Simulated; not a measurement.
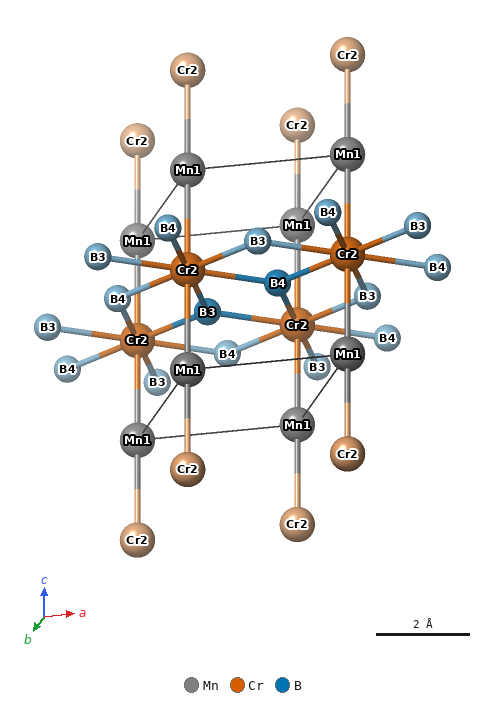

*The structure as given in the input (ball-and-stick view of the cell of the calculation, seen at an oblique angle; neighbours outside the cell are drawn fainter; atoms are numbered from 1 in the order of the input). An atom can appear more than once, as a periodic image.*

## Single-point calculation, with input and output: MnCrB₂

System: MnCrB₂ (P6/mmm, 4 atoms in the cell).
Method: DFT, PBE, plane waves, PAW, spin-polarised.

The structure was made by a generator, so it may or may not be a known phase. Figures and captions count atoms from 1; the log counts them from 0 in places.

**Output**
```
Engine: dft, x86_64-unknown-linux-gnu
Pseudopotentials: kind: paw
Pseudopotential: Mn, paw, valence charge 15, recommended cutoff 420 eV (normal), Mn.paw
Pseudopotential: Cr, paw, valence charge 14, recommended cutoff 420 eV (normal), Cr.paw
Pseudopotential: B, paw, valence charge 3, recommended cutoff 420 eV (normal), B.paw
Functional definition: PBE
  parameter kappa = 0.804
  parameter beta = 0.06672455060314922
  exchange = pbe_x(kappa = kappa, mu = beta*pi^2/3)
  correlation = pbe_c(beta = beta)
Crystal: 4 atoms, lattice volume = 52.518 Å³
Basis set: ecut = 420 eV, 995 PW (Γ), exchange–correlation on 48×48×72 points (8 copies of the dense FFT grid, shifted against one another)
Bands: 25, of which v1, the nominal top of the filled ones, is band 18 counted from 1 (17 counted from 0)
Symmetry: 24 space group operations
Space group: P6/mmm (ITA 191), of the structure as read, at distance tolerance 3.7e-5 Å
Magnetic group: BNS 191.233 (UNI 1463), of the structure as read, at distance tolerance 3.7e-5 Å
k-points: 222 of 3240
Non-local potential: Mn, projectors of the file, l = 0: 3, l = 1: 2, l = 2: 3, l = 3: 1
Non-local potential: Cr, projectors of the file, l = 0: 3, l = 1: 2, l = 2: 3, l = 3: 1
Non-local potential: B, projectors of the file, l = 0: 2, l = 1: 2, l = 2: 1
PAW form: soft (Blöchl's): semilocal exchange-correlation on the pseudo side does not see the compensation charge
PAW one-centre angular grid: Mn, 590 points (default); XC on 64 Gauss nodes
PAW one-centre angular grid: Cr, 590 points (default); XC on 64 Gauss nodes
PAW one-centre angular grid: B, 110 points (default); XC on 64 Gauss nodes
Initial density: superposition of atomic densities (chi_scale 0.1, normalization cell)
Starting moments: Σ|m| = 5.31 μB on 2 of 4 sites
Initial wavefunctions: pseudopotential atomic-orbital guess
Functional: x = pbe(κ = 0.804, μ = 0.2195149727645171), c = pbe(β = 0.06672455060314922)
iter 1 solved again at ethr=3.85e-2 eV; its pass at ethr=1.00e-1 eV (dr2=1.35e1 eV) is discarded
SCF iter   1: F=—  HF=-7587.952166 eV  |F-HF|=—  |Δ(HF+E_count)|=         —  Δρ=7.27e-2 (↑7.27e-2 ↓6.46e-2)  dr2=1.34e1  dr2_m=1.11e-1  M=-3.352 μB ∫|m|=5.268 μB  β_m=0.30  ethr=3.85e-2  ⟨swp⟩=2.1  Hψ=53344  notcnv=0
Mixer restart at iter 1: flushing history
preconditioner: auto → Kerker (q_TF=auto, 2.550 Å⁻¹)  [metal: Δε(μ)=0.006 eV  Ē_g=6.444 eV  σ=0.100 eV  W_gap=0.04  n_scr=20 (ndim 8)  ℏωp=22.3 eV  f_vac=0.000  D(μ)=3.29/eV (n_scr^D=34)]
spin=Collinear: Kerker preconditioning applied to the charge; magnetization (m = ρ↑ − ρ↓) channel mixes plain (no charge-response kernel on spin).
SCF iter   2: F=—  HF=-7584.630527 eV  |F-HF|=—  |Δ(HF+E_count)|=    3.32e0  Δρ=3.32e-2 (↑3.02e-2 ↓3.32e-2)  dr2=3.85e0  dr2_m=6.44e-2  M=-3.274 μB ∫|m|=5.397 μB  β_m=0.40  ethr=3.83e-2  ⟨swp⟩=3.2  Hψ=23859  notcnv=0  defer=32
SCF iter   3: F=—  HF=-7583.926498 eV  |F-HF|=—  |Δ(HF+E_count)|=   7.04e-1  Δρ=1.65e-2 (↑1.65e-2 ↓1.62e-2)  dr2=1.09e0  dr2_m=2.25e-2  M=-3.249 μB ∫|m|=5.487 μB  β_m=0.64  ethr=1.10e-2  ⟨swp⟩=3.8  Hψ=25573  notcnv=0  defer=60
SCF iter   4: F=—  HF=-7584.131998 eV  |F-HF|=—  |Δ(HF+E_count)|=   2.05e-1  Δρ=8.08e-3 (↑8.08e-3 ↓5.95e-3)  dr2=2.43e-1  dr2_m=2.48e-3  M=-3.224 μB ∫|m|=5.555 μB  β_m=0.81  ethr=3.12e-3  ⟨swp⟩=3.5  Hψ=24788  notcnv=0  defer=55
SCF iter   5: F=—  HF=-7584.071384 eV  |F-HF|=—  |Δ(HF+E_count)|=         —  Δρ=8.08e-3 (↑6.17e-3 ↓8.08e-3)  dr2=8.45e-2  dr2_m=4.56e-3  M=-3.097 μB ∫|m|=5.586 μB  β_m=0.81  ethr=6.95e-4  ⟨swp⟩=4.4  Hψ=30689  notcnv=0  defer=52
Mixer restart at iter 5: flushing history
SCF iter   6: F=—  HF=-7584.123699 eV  |F-HF|=—  |Δ(HF+E_count)|=   5.23e-2  Δρ=8.25e-3 (↑8.25e-3 ↓4.01e-3)  dr2=2.80e-2  dr2_m=1.00e-2  M=-3.008 μB ∫|m|=5.665 μB  β_m=0.69  ethr=2.41e-4  ⟨swp⟩=4.7  Hψ=34087  notcnv=0  defer=6
SCF iter   7: F=—  HF=-7584.108133 eV  |F-HF|=—  |Δ(HF+E_count)|=   1.56e-2  Δρ=3.19e-3 (↑1.48e-3 ↓3.19e-3)  dr2=1.16e-2  dr2_m=1.01e-3  M=-3.024 μB ∫|m|=5.641 μB  β_m=0.80  ethr=7.99e-5  ⟨swp⟩=4.6  Hψ=32088  notcnv=0  defer=6
iter 8 solved again at ethr=1.70e-6 eV; its pass at ethr=3.30e-5 eV (dr2=5.97e-4 eV) is discarded
SCF iter   8: F=—  HF=-7584.109969 eV  |F-HF|=—  |Δ(HF+E_count)|=   1.84e-3  Δρ=1.37e-3 (↑1.37e-3 ↓6.37e-4)  dr2=5.54e-4  dr2_m=3.82e-4  M=-2.987 μB ∫|m|=5.681 μB  β_m=0.90  ethr=1.70e-6  ⟨swp⟩=3.5  Hψ=45443  notcnv=0  defer=2
SCF iter   9: F=—  HF=-7584.110233 eV  |F-HF|=—  |Δ(HF+E_count)|=   2.64e-4  Δρ=1.07e-3 (↑1.07e-3 ↓2.43e-4)  dr2=8.57e-4  dr2_m=1.01e-4  M=-2.983 μB ∫|m|=5.692 μB  β_m=0.95  ethr=1.58e-6  ⟨swp⟩=2.6  Hψ=19538  notcnv=0  defer=2
SCF iter  10: F=—  HF=-7584.110125 eV  |F-HF|=—  |Δ(HF+E_count)|=   1.08e-4  Δρ=2.88e-4 (↑1.72e-4 ↓2.88e-4)  dr2=2.54e-5  dr2_m=1.90e-5  M=-2.981 μB ∫|m|=5.693 μB  β_m=0.82  ethr=1.58e-6  ⟨swp⟩=4.1  Hψ=23219  notcnv=0
SCF iter  11: F=—  HF=-7584.110129 eV  |F-HF|=—  |Δ(HF+E_count)|=   3.40e-6  Δρ=1.21e-4 (↑7.11e-5 ↓1.21e-4)  dr2=8.78e-6  dr2_m=1.75e-6  M=-2.980 μB ∫|m|=5.695 μB  β_m=0.78  ethr=7.26e-8  ⟨swp⟩=4.1  Hψ=26254  notcnv=0
SCF iter  12: F=—  HF=-7584.110129 eV  |F-HF|=—  |Δ(HF+E_count)|=   2.92e-8  Δρ=3.69e-5 (↑3.69e-5 ↓2.77e-5)  dr2=1.78e-6  dr2_m=2.37e-8  M=-2.978 μB ∫|m|=5.696 μB  β_m=0.89  ethr=2.51e-8  ⟨swp⟩=3.1  Hψ=20828  notcnv=0
SCF iter  13: F=—  HF=-7584.110129 eV  |F-HF|=—  |Δ(HF+E_count)|=   2.66e-7  Δρ=1.83e-5 (↑1.83e-5 ↓1.33e-5)  dr2=6.94e-8  dr2_m=1.13e-7  M=-2.978 μB ∫|m|=5.696 μB  β_m=0.89  ethr=5.09e-9  ⟨swp⟩=4.0  Hψ=23490  notcnv=0
SCF iter  14: F=—  HF=-7584.110129 eV  |F-HF|=—  |Δ(HF+E_count)|=   1.81e-8  Δρ=4.88e-6 (↑4.88e-6 ↓3.81e-6)  dr2=1.45e-8  dr2_m=6.06e-9  M=-2.978 μB ∫|m|=5.696 μB  β_m=0.94  ethr=1.98e-10  ⟨swp⟩=4.3  Hψ=25821  notcnv=0
SCF iter  15: F=-7584.110129 eV  HF=-7584.110129 eV  |F-HF|=1.57e-9  |Δ(HF+E_count)|=  2.16e-10  Δρ=1.08e-6 (↑1.08e-6 ↓7.58e-7)  dr2=2.60e-9  dr2_m=8.99e-11  M=-2.978 μB ∫|m|=5.696 μB  ethr=4.15e-11  ⟨swp⟩=3.3  Hψ=22263  notcnv=0
SCF 1 converged in 15 iterations: F = -7584.110129 eV  dr2 = 2.60e-9
  Residual-converged pass: ⟨swp⟩=2.4  Hψ=18483  notcnv=0  max |occ|·‖R‖ = 6.7e-6 eV (tolerance 6.7e-6 eV)  dr2=2.63e-9  dr2_m=9.74e-11  dr2_onsite=2.98e-10  max |Δocc| = 2.1e-9
  greatest PAW one-centre occupation: 1.003 electrons in one spin orbital (limit 2), on the Mn atom at site 0 (counted from 0), in its partial waves of l = 1
```

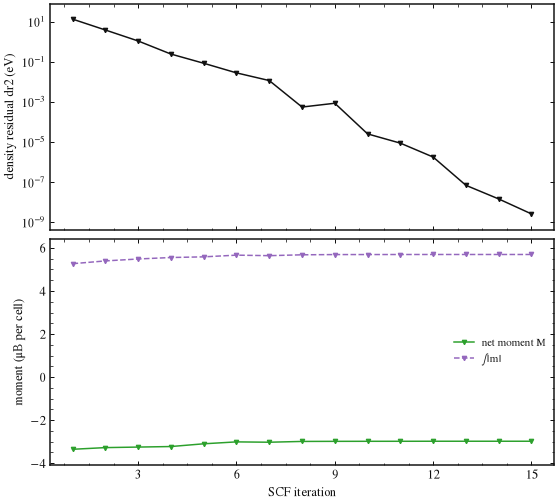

*Convergence of the self-consistent field: density residual dr2 and magnetic moment against the SCF iteration.*

The residual falls almost steadily, with no more than small rises. The net moment goes from −3.4 to −3.0 μB per cell.

```
SCF converged after 15 iterations
Magnetization: -2.9780 μB (16.0110 up, 18.9890 down)
Absolute magnetization: 5.6985 μB (∫|ρ↑−ρ↓|, with the PAW one-centre terms)
Spin contamination: 1.3013 ħ² per cell (⟨S²⟩ above its minimum at these occupations)
Per-site moments (μB) at R_I (Å): [(-3.8279920509780965, 0.9992362064437499), (1.0038745921303533, 0.8425835302012105), (0.0035010693271285125, 0.8425835302012105), (0.0035010693271280836, 0.8425835302012105)]
Free energy (F): -7584.110129 eV
Harris-Foulkes:  -7584.110129 eV  (|F-HF|=1.57e-9)
Internal energy: -7584.093973 eV  (E = F + TS)
E sigma→0 (E₀):  -7584.102051 eV
Entropy (-TS):   -0.016156 eV (-4.039 meV/atom)
Fermi energy:    10.564230 eV
--- Per-component energies (eV) ---
  E_band       = -540.856736
  E_kinetic    = 737.275271
  E_local      = -4337.634448  (includes V_loc(G=0)·N_el)
  E_nonlocal   = 358.426268
  E_hartree    = 1826.855609
  E_xc         = -312.451135
  E_vxc        = -393.119723  (∫ρ·V_xc dr)
  E_paw        = -2662.041451  (= ΣΔE_a)
  E_vpaw       = -559.516985  (= ΣTr[D̂ρ^β])
  E_aug_tail   = 0.000380  (compensation charges beyond the density's cutoff)
  E_ewald      = -3194.524467
  E_smearing   = -0.016156  (= −TS)
  E_closure    = 0.000000  (closes the sum)
  Σ components = -7584.110129   (vs F -7584.110129, Δ=0.00e0)
--- Forces (eV/Å), atoms counted from 1 ---
  atom   1  Mn    -0.00000000     0.00000000     0.00000000
  atom   2  Cr     0.00000000     0.00000000     0.00000000
  atom   3  B     -0.00000000    -0.00000000     0.00000000
  atom   4  B      0.00000000     0.00000000     0.00000000
  max |Σ_I F_I| component: 1.85e-17 eV/Å
--- Stress (GPa, compression-positive) ---
        0.007579       0.000000       0.000000
       -0.000000       0.007579       0.000000
        0.000000       0.000000      -0.005448
  P = ⅓ Tr σ = 0.0032 GPa (0.032 kbar)
--- Band table (eV; the first three rows and the last of 444) ---
  k-point 0 ↑: bands = ["-66.5693", "-60.8677", "-35.4833", "-35.3753", "-35.3753", "-32.3145", "-32.3033", "-32.3033", "-0.8211", "5.4551", "5.4551", "6.7372", "7.4022", "9.6047", "9.6047", "9.7337", "11.6830", "11.6830", "12.6954", "12.6954", "13.2834", "14.4538", "14.4538", "15.2616", "16.4104"]
  k-point 1 ↑: bands = ["-66.5692", "-60.8678", "-35.4807", "-35.3753", "-35.3753", "-32.3179", "-32.3034", "-32.3034", "-0.8041", "5.4576", "5.4576", "6.3393", "7.8038", "9.6413", "9.6413", "9.8444", "11.6741", "11.6741", "12.5714", "12.5714", "13.2943", "14.5510", "14.5510", "15.1361", "16.3775"]
  k-point 2 ↑: bands = ["-66.5692", "-60.8679", "-35.4739", "-35.3752", "-35.3752", "-32.3270", "-32.3035", "-32.3035", "-0.7586", "5.4641", "5.4641", "5.7911", "8.3718", "9.7457", "9.7457", "10.1329", "11.6508", "11.6508", "12.2776", "12.2776", "13.3239", "14.7668", "14.7668", "14.8300", "16.2928"]
  k-point 221 ↓: bands = ["-70.8484", "-59.6666", "-39.6974", "-39.6974", "-39.4258", "-31.1947", "-31.1947", "-31.0778", "3.0823", "3.0823", "5.2920", "7.1568", "7.1568", "8.0247", "8.1042", "8.1042", "8.7257", "8.7257", "10.5601", "10.6634", "10.6634", "11.2040", "13.7581", "13.7581", "16.9871"]
```

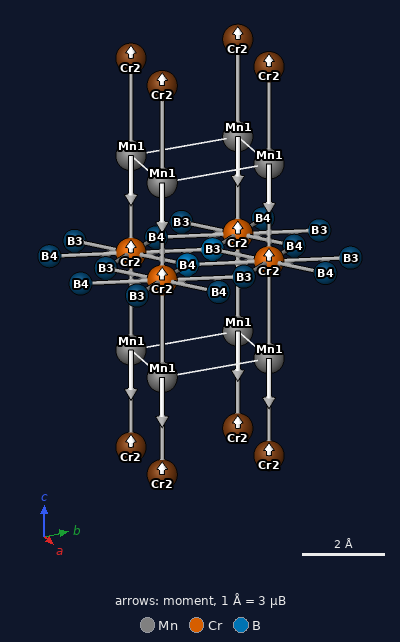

*Magnetic moments of the sites as white arrows (ball-and-stick view of the cell of the calculation, seen slightly off an axis; neighbours outside the cell are drawn fainter; atoms are numbered from 1 in the order of the input); small moments hardly show. The run is collinear, so the axis drawn is arbitrary.*

Site moments: Mn1 (−3.83 μB); Cr2 (1.00 μB). They are counted near the atoms and needn't add up to the moment of the cell.

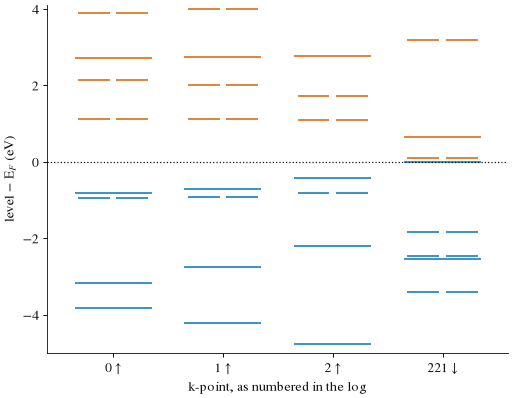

*Kohn–Sham levels near the Fermi level (dotted) at the few k-points that the log prints; levels within 0.02 eV of each other stand side by side.*

The system is metallic on the full mesh.

The run was set up as follows.

**Input file**
```yaml
crystal:
  lattice:
    - [3.5379332944, 0.0, 0.0]
    - [-1.7689666472, 3.0639401098, 0.0]
    - [0.0, 0.0, 4.844781607]
  atoms:
    - { symbol: Mn, position: [0.0, 0.0, 0.0], spin: -4.21 }
    - { symbol: Cr, position: [0.0, 0.0, 0.5], spin: 1.1 }
    - { symbol: B, position: [0.3333333333, 0.6666666667, 0.5] }
    - { symbol: B, position: [0.6666666667, 0.3333333333, 0.5] }
basis:
  ecutwfc: 420
kpoints:
  mp_grid: { grid: [18, 18, 10] }
hamiltonian:
  xc: pbe
scf:
  occupations: { method: gaussian, width: 0.1 }
  eigensolver: { kind: davidson }
output:
  forces: true
  eigenvalues: true
  stress: true
magnetization:
  spin_polarized: true
```

Launched with:
```bash
dft run input.yaml --threads 1 --pin off --max-ram 2560MiB --backend cpu --events-out ev --progress --plain --runs-dir out
```

**Summary**

```json
{"quantity": "outcome", "value": "converged"}
{"quantity": "space group (tolerance 0.01 Å)", "value": "P6/mmm (191)"}
{"quantity": "electrons treated", "value": "35"}
{"quantity": "free energy", "value": "−7584.1101 eV"}
{"quantity": "Fermi energy", "value": "10.564 eV"}
{"quantity": "gap on the k-point mesh", "value": "none (metallic)"}
{"quantity": "net moment of the cell", "value": "−2.98 μB"}
{"quantity": "integrated absolute moment", "value": "5.70 μB"}
{"quantity": "pressure", "value": "0.00 GPa"}
{"quantity": "largest force (length of the vector)", "value": "under 0.001 eV/Å"}
{"quantity": "hardware", "value": "1 thread of Intel Xeon @ 2.50GHz (Skylake/Cascade Lake), 12 GiB of memory available, shared host"}
{"quantity": "wall time", "value": "2 min"}
{"quantity": "peak memory", "value": "0.67 GiB"}
```

Settings chosen away from the usual ones: scf.eigensolver.kind set to davidson.
